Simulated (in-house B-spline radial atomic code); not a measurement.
The uranium ion U⁴⁴⁺ in the configuration [Kr] 4d9 4f3 (4d3/2: 3, 4d5/2: 6, 4f5/2: 1.2857, 4f7/2: 1.7143). The calculation used an in-house B-spline radial code at this level: Dirac-Hartree-Fock, average of configuration, Fermi nucleus, basis-set limit.

Wanted: the electron density ρ(r) on a logarithmic scale.

The density falls from 4.3×10⁶ electrons/bohr³ at the inner end (r = 0.00022 bohr) to 0.001 at r = 0.933 bohr, a common measure of the size of an atom or ion. The steps in the slope mark the shells; the radial density has its minima at 0.018, 0.075 and 0.22 bohr.

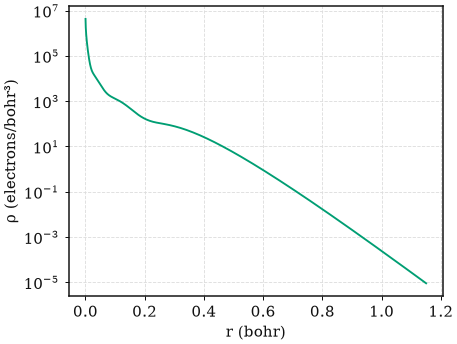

Cost: the calculation behind this needed 0.73 s (wall time) on one thread (processor not recorded).
